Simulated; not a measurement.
# Ga2SbP: Wannier-function calculation

Ga2SbP (P3m1, 4 atoms in the cell), computed with DFT, PBE, plane waves, PAW.

The structure was built on a prototype by a generator; it need not be a known phase. The run did not end well. The geometry comes from this level: r2SCAN. Figures and captions count atoms from 1; the log counts them from 0 in places.

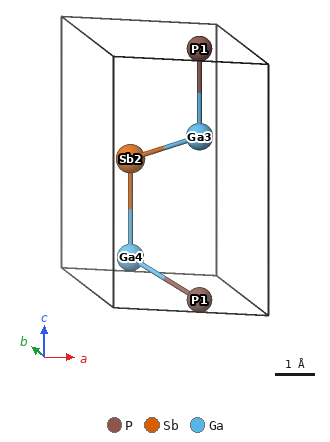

*The structure (ball-and-stick view of the cell of the calculation, seen slightly off an axis; atoms are numbered from 1 in the order of the input). An atom can appear more than once, as a periodic image.*

Near neighbours in the periodic cell (some may lie outside the picture): P has 4 Ga at 2.37 to 2.46 Å; Sb has 4 Ga at 2.57 to 2.65 Å; Ga has 1 P at 2.37 Å and 3 Sb at 2.57 Å; Ga has 3 P at 2.46 Å and 1 Sb at 2.65 Å.

## What the run reported

```json
{"quantity": "outcome", "value": "ended with an error"}
{"quantity": "space group (tolerance 0.01 Å)", "value": "P3m1 (156)"}
{"quantity": "electrons treated", "value": "46"}
{"quantity": "free energy", "value": "−14806.9749 eV"}
{"quantity": "Fermi energy", "value": "7.893 eV"}
{"quantity": "hardware", "value": "4 threads of Intel Xeon (Sapphire Rapids), 32 GiB of memory available, shared host"}
{"quantity": "wall time", "value": "7.3 s (CPU time 26 s)"}
{"quantity": "peak memory", "value": "0.54 GiB"}
```

Settings chosen away from the usual ones: windows. The run ended with an error: “[file] frozen window holds 5 > num_wann = 4 bands at ik = 0 (ik counts from 0, the k-points of the .win, .mmn and .eig files from 1) This follows from what the deck asks for and what the run produced, so resuming [file] will not write what was refused either. Fil” The program warns: the eigensolver left some states unconverged.

## Input file
```yaml
crystal:
  lattice:
    - [4.0855190732, 0.0, 0.0]
    - [-2.0427595366, 3.538163305, 0.0]
    - [0.0, 0.0, 6.7573349639]
  atoms:
    - { symbol: P, position: [0.6666666667, 0.3333333333, -0.0007748178] }
    - { symbol: Sb, position: [0.3333333333, 0.6666666667, 0.4973796801] }
    - { symbol: Ga, position: [0.6666666667, 0.3333333333, 0.648804118] }
    - { symbol: Ga, position: [0.3333333333, 0.6666666667, 0.1045910196] }
kpoints:
  mp_grid: { grid: [6, 6, 4] }
  band_path:
    path:
      - [[0.0, 0.0, 0.0], [0.5, 8.087758185518e-17, 1.69173552188e-33], [0.3333333333333, 0.3333333333333, 1.908456862806e-33], [0.0, 0.0, 0.0], [1.324892163581e-50, -1.758880387174e-50, 0.5], [0.5, 8.087758185518e-17, 0.5], [0.3333333333333, 0.3333333333333, 0.5], [1.324892163581e-50, -1.758880387174e-50, 0.5]]
      - [[0.5, 8.087758185518e-17, 0.5], [0.5, 8.087758185518e-17, 1.69173552188e-33]]
      - [[0.3333333333333, 0.3333333333333, 0.5], [0.3333333333333, 0.3333333333333, 1.908456862806e-33]]
    npoints: 10
hamiltonian:
  xc: pbe
scf:
  occupations: { method: fermi_dirac, width: 0.02 }
  n_extra_bands: 6
output:
  forces: false
  stress: false
  eigenvalues: true
  wannier:
    kmesh: [6, 6, 4]
    projections: [{ species: P, l: s, shell: 3 }, { species: P, l: p, shell: 3 }]
    minimise: true
    write_hr: true
    conv_tol: 1.0e-08
    max_iter: 1000
    disentanglement: { window: [-12.51, 14.6], frozen_window: [6.62, 10.5] }
```

Command:
```bash
dft run input.yaml --threads 4 --pin off --max-ram 3686MiB --backend cpu --events-out ev --progress --plain --runs-dir out
```

## What the program printed
```
scf.n_extra_bands = 6 over 23 filled bands (N_el = 46.0): the run solves 29 bands
Engine: dft, x86_64-unknown-linux-gnu
Pseudopotentials: kind: paw
Pseudopotential: P, paw, valence charge 5, recommended cutoff 420 eV (normal), P.paw
Pseudopotential: Sb, paw, valence charge 15, recommended cutoff 420 eV (normal), Sb.paw
Pseudopotential: Ga, paw, valence charge 13, recommended cutoff 420 eV (normal), Ga.paw
Functional definition: PBE
  parameter kappa = 0.804
  parameter beta = 0.06672455060314922
  exchange = pbe_x(kappa = kappa, mu = beta*pi^2/3)
  correlation = pbe_c(beta = beta)
Crystal: 4 atoms, lattice volume = 97.679 Å³
Basis set: ecut = 420 eV, 1919 PW (Γ)
Bands: 29, of which v1, the nominal top of the filled ones, is band 23 counted from 1 (22 counted from 0)
Symmetry: 6 space group operations
Space group: P3m1 (ITA 156), of the structure as read, at distance tolerance 4.6e-5 Å
k-points: 24 of 144 (time reversal used)
Non-local potential: P, projectors of the file, l = 0: 2, l = 1: 2, l = 2: 2
Non-local potential: Sb, projectors of the file, l = 0: 2, l = 1: 2, l = 2: 2, l = 3: 2
Non-local potential: Ga, projectors of the file, l = 0: 2, l = 1: 2, l = 2: 3, l = 3: 1
PAW form: soft (Blöchl's): semilocal exchange-correlation on the pseudo side does not see the compensation charge
PAW one-centre angular grid: P, 110 points (default); XC on 64 Gauss nodes
PAW one-centre angular grid: Sb, 590 points (default); XC on 64 Gauss nodes
PAW one-centre angular grid: Ga, 590 points (default); XC on 64 Gauss nodes
Initial density: superposition of atomic densities (neutral atoms: chi_scale 0, normalization atom), corrected by the library's trained network
Initial wavefunctions: pseudopotential atomic-orbital guess
Functional: x = pbe(κ = 0.804, μ = 0.2195149727645171), c = pbe(β = 0.06672455060314922)
SCF iter   1: F=—  HF=-14806.979656 eV  |F-HF|=—  |Δ(HF+E_count)|=         —  Δρ=1.84e-3  dr2=9.52e-3  ethr=1.77e-3  ⟨swp⟩=7.4  Hψ=3398  notcnv=0
preconditioner: auto → Resta (q_TF=auto, 2.406 Å⁻¹)  ε∞=3.5  [insulator: Δε(μ)=0.133 eV  Ē_g=14.190 eV  σ=0.020 eV  W_gap=0.58  n_scr=22 (ndim 8)  ℏωp=22.5 eV  f_vac=0.048  D(μ)=0.45/eV (n_scr^D=0)  ε∞_Penn≈3.5]
SCF iter   2: F=—  HF=-14806.975083 eV  |F-HF|=—  |Δ(HF+E_count)|=   4.57e-3  Δρ=9.29e-4  dr2=1.29e-3  ethr=2.07e-5  ⟨swp⟩=2.6  Hψ=1569  notcnv=0  defer=30
SCF iter   3: F=—  HF=-14806.974886 eV  |F-HF|=—  |Δ(HF+E_count)|=   1.97e-4  Δρ=4.13e-4  dr2=2.28e-4  ethr=2.81e-6  ⟨swp⟩=2.0  Hψ=1186  notcnv=0  defer=30
SCF iter   4: F=—  HF=-14806.974879 eV  |F-HF|=—  |Δ(HF+E_count)|=   7.06e-6  Δρ=1.93e-4  dr2=4.40e-5  ethr=4.95e-7  ⟨swp⟩=2.0  Hψ=1097  notcnv=0  defer=30
SCF iter   5: F=—  HF=-14806.974909 eV  |F-HF|=—  |Δ(HF+E_count)|=   3.05e-5  Δρ=6.83e-5  dr2=6.62e-6  ethr=9.58e-8  ⟨swp⟩=2.0  Hψ=838  notcnv=0  defer=30
SCF iter   6: F=—  HF=-14806.974917 eV  |F-HF|=—  |Δ(HF+E_count)|=   7.44e-6  Δρ=1.99e-5  dr2=5.25e-7  ethr=1.44e-8  ⟨swp⟩=2.0  Hψ=855  notcnv=0  defer=30
SCF iter   7: F=—  HF=-14806.974918 eV  |F-HF|=—  |Δ(HF+E_count)|=   7.96e-7  Δρ=9.32e-6  dr2=8.67e-8  ethr=2.17e-10  ⟨swp⟩=8.2  Hψ=2518  notcnv=0
SCF iter   8: F=-14806.974918 eV  HF=-14806.974918 eV  |F-HF|=2.51e-9  |Δ(HF+E_count)|=   3.58e-9  Δρ=3.69e-6  dr2=1.52e-8  ethr=1.88e-10  ⟨swp⟩=3.0  Hψ=1623  notcnv=0
SCF 1 converged in 8 iterations: F = -14806.974918 eV  dr2 = 1.52e-8
  greatest PAW one-centre occupation: 0.995 electrons in one spin orbital (limit 2), on the Sb atom at site 1 (counted from 0), in its partial waves of l = 2
```

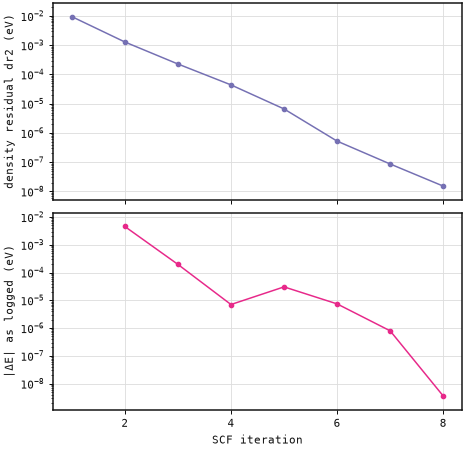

*Convergence of the self-consistent field: density residual dr2 and size of the energy change against the SCF iteration.*

The residual falls at every step. The field converged; the run failed or was cut off later.

```
NSCF: frozen V_eff on 93 k-points
NSCF: frozen V_eff on 26 k-points
WARN: eigensolver did not converge in 5 slots of this pass, the one above among them; of largest residual over every band (k=6): 1 band(s) unlocked (lowest unlocked band 28, counted from 0; max residual 3.85e-4 eV among the unlocked bands, 3.85e-4 eV over every band); of lowest unlocked band (k=5): band 28
the Wannier pass solved 26 of the 144 points of its mesh, and has the states at the others by symmetry: states obtained by the crystal's operations at points that were solved too leave a residual of 2.73e-13 eV (read by the count's bands and the next), within 5.56e-6 eV
NSCF: frozen V_eff on 26 k-points
the Wannier pass solved 26 of the 144 points of its mesh, and has the states at the others by symmetry: states obtained by the crystal's operations at points that were solved too leave a residual of 1.91e-13 eV (read by the count's bands and the next), within 5.56e-6 eV
NSCF: frozen V_eff on 26 k-points
the Wannier pass solved 26 of the 144 points of its mesh, and has the states at the others by symmetry: states obtained by the crystal's operations at points that were solved too leave a residual of 3.28e-13 eV (read by the count's bands and the next), within 5.56e-6 eV
SCF converged after 8 iterations
Free energy (F): -14806.974918 eV
Harris-Foulkes:  -14806.974918 eV  (|F-HF|=2.51e-9)
Internal energy: -14806.974337 eV  (E = F + TS)
E sigma→0 (E₀):  -14806.974628 eV
Entropy (-TS):   -0.000580 eV (-0.145 meV/atom)
Fermi energy:    7.892670 eV
--- Per-component energies (eV) ---
  E_band       = -317.029376
  E_kinetic    = 508.762875
  E_local      = -6239.910748  (includes V_loc(G=0)·N_el)
  E_nonlocal   = 1246.235431
  E_hartree    = 2883.616809
  E_xc         = -337.712623
  E_vxc        = -272.524988  (∫ρ·V_xc dr)
  E_paw        = -9123.653740  (= ΣΔE_a)
  E_vpaw       = -1326.821287  (= ΣTr[D̂ρ^β])
  E_aug_tail   = -0.000232  (compensation charges beyond the density's cutoff)
  E_ewald      = -3744.312110
  E_smearing   = -0.000580  (= −TS)
  E_closure    = -0.000000  (closes the sum)
  Σ components = -14806.974918   (vs F -14806.974918, Δ=0.00e0)
--- Band table (eV; the first three rows and the last of 24) ---
  k-point 0: bands = ["-20.8897", "-20.8836", "-20.8836", "-20.8561", "-20.8561", "-7.5938", "-7.5530", "-7.5530", "-7.5043", "-7.5043", "-7.2358", "-7.1936", "-7.1936", "-7.1345", "-7.1345", "-4.5672", "-2.6641", "0.9263", "5.9151", "5.9151", "7.1857", "7.3987", "7.9988", "7.9988", "9.0826", "10.5428", "10.5428", "11.1501", "12.4837"]
  k-point 1: bands = ["-20.8896", "-20.8836", "-20.8836", "-20.8561", "-20.8561", "-7.5935", "-7.5530", "-7.5530", "-7.5043", "-7.5043", "-7.2360", "-7.1936", "-7.1936", "-7.1345", "-7.1345", "-4.4192", "-3.0528", "1.6825", "5.4301", "5.9778", "5.9778", "7.8284", "7.8284", "7.8869", "9.9683", "10.7692", "10.7692", "11.1748", "12.1560"]
  k-point 2: bands = ["-20.8896", "-20.8836", "-20.8836", "-20.8561", "-20.8561", "-7.5932", "-7.5530", "-7.5530", "-7.5044", "-7.5044", "-7.2363", "-7.1936", "-7.1936", "-7.1345", "-7.1345", "-4.1697", "-3.4962", "3.2488", "3.5072", "6.0493", "6.0493", "7.6603", "7.6603", "8.0351", "9.8906", "11.1133", "11.1133", "11.7213", "11.7213"]
  k-point 23: bands = ["-20.8847", "-20.8838", "-20.8828", "-20.8529", "-20.8526", "-7.6046", "-7.5569", "-7.5392", "-7.5070", "-7.5014", "-7.2419", "-7.2005", "-7.1779", "-7.1419", "-7.1410", "-2.6735", "-1.4001", "0.7189", "1.0300", "3.4933", "4.0753", "5.4126", "6.1319", "9.2951", "9.4314", "11.6316", "12.0380", "12.2396", "13.8490"]
WARN: one of the run's output files is refused, and neither it nor the files that depend on it are written in full: [file] frozen window holds 5 > num_wann = 4 bands at ik = 0 (ik counts from 0, the k-points of the .win, .mmn and .eig files from 1)
Error: [file] frozen window holds 5 > num_wann = 4 bands at ik = 0 (ik counts from 0, the k-points of the .win, .mmn and .eig files from 1)
```
